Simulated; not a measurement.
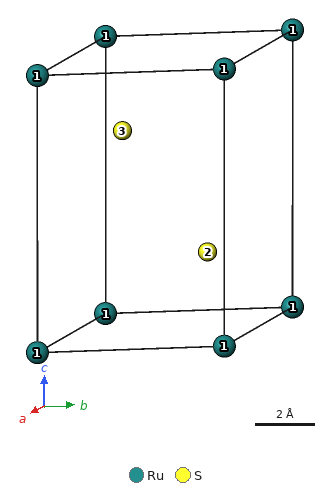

Fig. 1: The structure as given in the input (ball-and-stick view of the cell of the calculation, seen slightly off an axis; atoms are numbered from 1 in the order of the input). An atom can appear more than once, as a periodic image.

Single-point calculation, with input and output: RuS₂

RuS₂ (P-3m1, 3 atoms in the cell), computed with DFT, PBE, plane waves, PAW.

The structure was built on a prototype by a generator; it need not be a known phase. The run did not end well. Figures and captions count atoms from 1; the log counts them from 0 in places.

## Input
```yaml
crystal:
  lattice:
    - [6.49372166, 0.0, 0.0]
    - [-3.24686083, 5.62372792, 0.0]
    - [0.0, 0.0, 9.74974898]
  atoms:
    - { symbol: Ru, position: [0.0, 0.0, 0.0], spin: 2.0 }
    - { symbol: S, position: [0.3333333333333, 0.6666666666667, 0.2537758778] }
    - { symbol: S, position: [0.6666666666667, 0.3333333333333, 0.7462241222] }
basis:
  ecutwfc: 420
  ecutrho_ratio: 4
kpoints:
  mp_grid: { grid: [12, 12, 8] }
hamiltonian:
  xc: pbe
scf:
  occupations: { method: gaussian, width: 0.05 }
  max_iter: 80
output:
  forces: true
  stress: true
magnetization:
  spin_polarized: true
```

Run on 2 threads of Arm Neoverse V2, 24 GiB of memory available, shared host.

Run as:
```bash
dft run input.yaml --threads 2 --pin off --max-ram 2662MiB --backend cpu --events-out ev --progress --plain --runs-dir out
```

## Output
```
Engine: dft, aarch64-unknown-linux-gnu
Pseudopotentials: kind: paw
Pseudopotential: Ru, paw, valence charge 16, recommended cutoff 420 eV (normal), Ru.paw
Pseudopotential: S, paw, valence charge 6, recommended cutoff 420 eV (normal), S.paw
Functional definition: PBE
  parameter kappa = 0.804
  parameter beta = 0.06672455060314922
  exchange = pbe_x(kappa = kappa, mu = beta*pi^2/3)
  correlation = pbe_c(beta = beta)
Crystal: 3 atoms, lattice volume = 356.050 Å³
Basis set: ecut = 420 eV, 6993 PW (Γ), exchange–correlation on 90×90×144 points (8 copies of the dense FFT grid, shifted against one another)
Bands: 19, of which v1, the nominal top of the filled ones, is band 14 counted from 1 (13 counted from 0)
Symmetry: 12 space group operations
Space group: P-3m1 (ITA 164), of the structure as read, at distance tolerance 7.1e-5 Å
Magnetic group: BNS 164.85 (UNI 1315), of the structure as read, at distance tolerance 7.1e-5 Å
k-points: 131 of 1152
Non-local potential: Ru, projectors of the file, l = 0: 3, l = 1: 2, l = 2: 2, l = 3: 1
Non-local potential: S, projectors of the file, l = 0: 2, l = 1: 2, l = 2: 2
PAW form: soft (Blöchl's): semilocal exchange-correlation on the pseudo side does not see the compensation charge
PAW one-centre angular grid: Ru, 590 points (default); XC on 64 Gauss nodes
PAW one-centre angular grid: S, 110 points (default); XC on 64 Gauss nodes
Starting moments: Σ|m| = 2 μB on 1 of 3 sites
Initial wavefunctions: pseudopotential atomic-orbital guess
Functional: x = pbe(κ = 0.804, μ = 0.2195149727645171), c = pbe(β = 0.06672455060314922)
SCF iter   1: F=—  HF=-7671.688238 eV  |F-HF|=—  |Δ(HF+E_count)|=         —  Δρ=5.16e-2 (↑1.60e-2 ↓5.16e-2)  dr2=3.73e1  dr2_m=2.83e0  M=4.571 μB ∫|m|=5.051 μB  β_m=0.30  ethr=3.10e-3  ⟨swp⟩=5.1  Hψ=21317  notcnv=0
Mixer restart at iter 1: flushing history
preconditioner: auto → Resta (q_TF=auto, 1.786 Å⁻¹)  ε∞=4.4  [insulator: Δε(μ)=0.472 eV  Ē_g=4.743 eV  σ=0.050 eV  W_gap=0.57  n_scr=34 (ndim 8)  ℏωp=8.8 eV  f_vac=0.479  D(μ)=41.05/eV (n_scr^D=578)  ε∞_Penn≈4.4]
spin=Collinear: Resta preconditioning applied to the charge; magnetization (m = ρ↑ − ρ↓) channel mixes plain (no charge-response kernel on spin).
SCF iter   2: F=—  HF=-7669.385850 eV  |F-HF|=—  |Δ(HF+E_count)|=    2.30e0  Δρ=1.93e-2 (↑1.93e-2 ↓1.42e-2)  dr2=7.93e0  dr2_m=5.08e-2  M=2.126 μB ∫|m|=3.746 μB  β_m=0.26  ethr=3.10e-3  ⟨swp⟩=3.4  Hψ=13134  notcnv=0  defer=131
preconditioner: auto → none  [metal: Δε(μ)=0.000 eV  Ē_g=3.542 eV  σ=0.050 eV  W_gap=0.00  n_scr=34 (ndim 8)  ℏωp=8.8 eV  f_vac=0.488  D(μ)=65.41/eV (n_scr^D=1138)]
SCF iter   3: F=—  HF=-7669.746567 eV  |F-HF|=—  |Δ(HF+E_count)|=         —  Δρ=1.25e-2 (↑8.89e-3 ↓1.25e-2)  dr2=1.08e0  dr2_m=3.19e-1  M=2.776 μB ∫|m|=4.412 μB  β_m=0.26  ethr=3.10e-3  ⟨swp⟩=3.2  Hψ=11409  notcnv=0
Mixer restart at iter 3: flushing history
SCF iter   4: F=—  HF=-7669.487374 eV  |F-HF|=—  |Δ(HF+E_count)|=   2.59e-1  Δρ=1.67e-2 (↑1.67e-2 ↓1.67e-2)  dr2=5.09e0  dr2_m=3.93e-1  M=1.033 μB ∫|m|=5.148 μB  β_m=0.13  ethr=3.10e-3  ⟨swp⟩=3.2  Hψ=8738  notcnv=0  recentre
SCF iter   5: F=—  HF=-7669.703001 eV  |F-HF|=—  |Δ(HF+E_count)|=   2.16e-1  Δρ=1.39e-2 (↑8.90e-3 ↓1.39e-2)  dr2=4.85e-1  dr2_m=3.49e-1  M=1.965 μB ∫|m|=5.121 μB  β_m=0.21  ethr=3.10e-3  ⟨swp⟩=2.7  Hψ=8009  notcnv=0
SCF iter   6: F=—  HF=-7669.841328 eV  |F-HF|=—  |Δ(HF+E_count)|=   1.38e-1  Δρ=1.70e-2 (↑1.20e-2 ↓1.70e-2)  dr2=3.08e-1  dr2_m=5.14e-1  M=0.685 μB ∫|m|=6.146 μB  β_m=0.27  ethr=1.73e-3  ⟨swp⟩=1.5  Hψ=7310  notcnv=0
SCF iter   7: F=—  HF=-7670.200594 eV  |F-HF|=—  |Δ(HF+E_count)|=   3.59e-1  Δρ=1.64e-2 (↑1.02e-2 ↓1.64e-2)  dr2=2.99e-1  dr2_m=4.17e-1  M=0.297 μB ∫|m|=6.592 μB  β_m=0.26  ethr=1.10e-3  ⟨swp⟩=2.5  Hψ=7043  notcnv=0
SCF iter   8: F=—  HF=-7670.627872 eV  |F-HF|=—  |Δ(HF+E_count)|=         —  Δρ=1.09e-2 (↑5.44e-3 ↓1.09e-2)  dr2=1.77e-1  dr2_m=1.31e-1  M=0.083 μB ∫|m|=6.815 μB  β_m=0.59  ethr=1.07e-3  ⟨swp⟩=2.9  Hψ=10440  notcnv=0
SCF iter   9: F=—  HF=-7671.105087 eV  |F-HF|=—  |Δ(HF+E_count)|=         —  Δρ=2.06e-2 (↑9.58e-3 ↓2.06e-2)  dr2=2.68e-1  dr2_m=5.61e-1  M=0.001 μB ∫|m|=6.883 μB  β_m=1.00  ethr=6.32e-4  ⟨swp⟩=3.3  Hψ=12423  notcnv=0  defer=131  κ⁻¹=3.6e-4(r=4)
SCF iter  10: F=—  HF=-7670.625571 eV  |F-HF|=—  |Δ(HF+E_count)|=   4.80e-1  Δρ=2.13e-2 (↑1.20e-2 ↓2.13e-2)  dr2=3.02e-1  dr2_m=6.95e-1  M=-0.000 μB ∫|m|=6.863 μB  β_m=0.59  ethr=1.79e-4  ⟨swp⟩=2.7  Hψ=11599  notcnv=0  defer=131
SCF iter  11: F=—  HF=-7670.737515 eV  |F-HF|=—  |Δ(HF+E_count)|=   1.12e-1  Δρ=8.73e-3 (↑3.44e-3 ↓8.73e-3)  dr2=6.61e-2  dr2_m=8.25e-2  M=0.000 μB ∫|m|=6.809 μB  β_m=0.70  ethr=1.79e-4  ⟨swp⟩=3.9  Hψ=11723  notcnv=0  defer=132
SCF iter  12: F=—  HF=-7670.765506 eV  |F-HF|=—  |Δ(HF+E_count)|=   2.80e-2  Δρ=9.95e-3 (↑5.88e-3 ↓9.95e-3)  dr2=1.54e-1  dr2_m=1.53e-1  M=0.000 μB ∫|m|=6.734 μB  β_m=0.63  ethr=1.79e-4  ⟨swp⟩=3.0  Hψ=11813  notcnv=0  defer=131
SCF iter  13: F=—  HF=-7670.777056 eV  |F-HF|=—  |Δ(HF+E_count)|=   1.16e-2  Δρ=2.37e-3 (↑2.37e-3 ↓1.82e-3)  dr2=2.94e-2  dr2_m=8.12e-3  M=0.010 μB ∫|m|=6.778 μB  β_m=0.50  ethr=1.79e-4  ⟨swp⟩=3.0  Hψ=11289  notcnv=0  defer=131
SCF iter  14: F=—  HF=-7670.783407 eV  |F-HF|=—  |Δ(HF+E_count)|=   6.35e-3  Δρ=2.07e-3 (↑2.07e-3 ↓1.33e-3)  dr2=1.86e-2  dr2_m=6.00e-3  M=0.005 μB ∫|m|=6.782 μB  β_m=0.75  ethr=1.05e-4  ⟨swp⟩=2.0  Hψ=8086  notcnv=0  defer=131
SCF iter  15: F=—  HF=-7670.789470 eV  |F-HF|=—  |Δ(HF+E_count)|=   6.06e-3  Δρ=1.48e-3 (↑1.48e-3 ↓5.88e-4)  dr2=8.59e-3  dr2_m=2.46e-3  M=0.024 μB ∫|m|=6.770 μB  β_m=0.88  ethr=6.64e-5  ⟨swp⟩=1.5  Hψ=6812  notcnv=0  defer=131
SCF iter  16: F=—  HF=-7670.795019 eV  |F-HF|=—  |Δ(HF+E_count)|=   5.55e-3  Δρ=8.04e-4 (↑8.04e-4 ↓2.21e-4)  dr2=2.18e-3  dr2_m=6.36e-4  M=0.044 μB ∫|m|=6.746 μB  β_m=0.88  ethr=3.07e-5  ⟨swp⟩=2.0  Hψ=7773  notcnv=0  defer=131
SCF iter  17: F=—  HF=-7670.794718 eV  |F-HF|=—  |Δ(HF+E_count)|=   3.00e-4  Δρ=8.70e-4 (↑8.70e-4 ↓4.95e-4)  dr2=4.31e-3  dr2_m=8.98e-4  M=0.020 μB ∫|m|=6.763 μB  β_m=0.72  ethr=7.80e-6  ⟨swp⟩=2.0  Hψ=6431  notcnv=0  defer=131
SCF iter  18: F=—  HF=-7670.796309 eV  |F-HF|=—  |Δ(HF+E_count)|=   1.59e-3  Δρ=3.29e-4 (↑3.29e-4 ↓2.03e-4)  dr2=4.36e-4  dr2_m=1.17e-4  M=0.041 μB ∫|m|=6.743 μB  β_m=0.60  ethr=7.80e-6  ⟨swp⟩=2.5  Hψ=10609  notcnv=0  defer=131
SCF iter  19: F=—  HF=-7670.796578 eV  |F-HF|=—  |Δ(HF+E_count)|=   2.70e-4  Δρ=6.56e-5 (↑2.96e-5 ↓6.56e-5)  dr2=1.32e-5  dr2_m=5.45e-6  M=0.039 μB ∫|m|=6.745 μB  β_m=0.80  ethr=1.56e-6  ⟨swp⟩=2.0  Hψ=9527  notcnv=0  defer=131
```

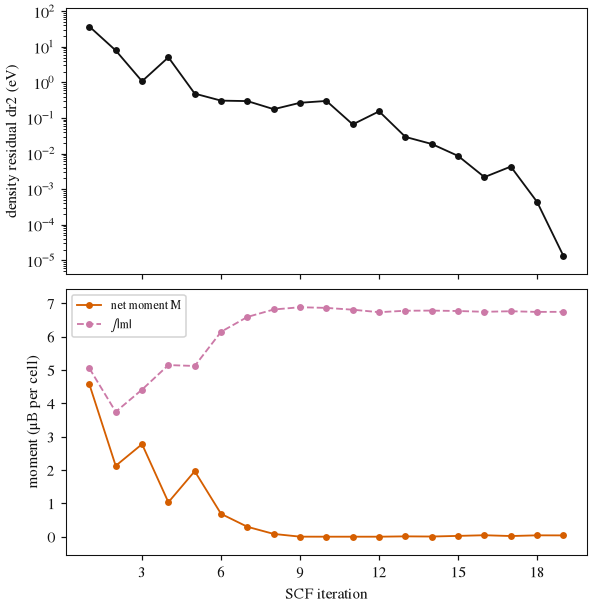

Fig. 2: Convergence of the self-consistent field: density residual dr2 and magnetic moment against the SCF iteration. The run ended after 19 iterations. The net moment goes from 4.6 to 0.0 μB per cell.

```
Error: SIGTERM received: cancelled by the caller after 19 completed SCF iterations
```

## Outcome

- outcome: stopped at the time limit
- space group (tolerance 0.01 Å): P-3m1 (164)
- wall time: 61 s (CPU time 1.9 min)
- peak memory: 1.4 GiB

## Diagnosis

This input holds a deliberate fault: a lattice typed in bohr (`crystal.lattice`). Numbers in bohr are read as ångström, so the cell is 1.89 times too large and the atoms hardly bond. The run was cut off by its time limit, so the output is incomplete. Warnings of the run: cancelled by the caller after 19 completed SCF iterations.
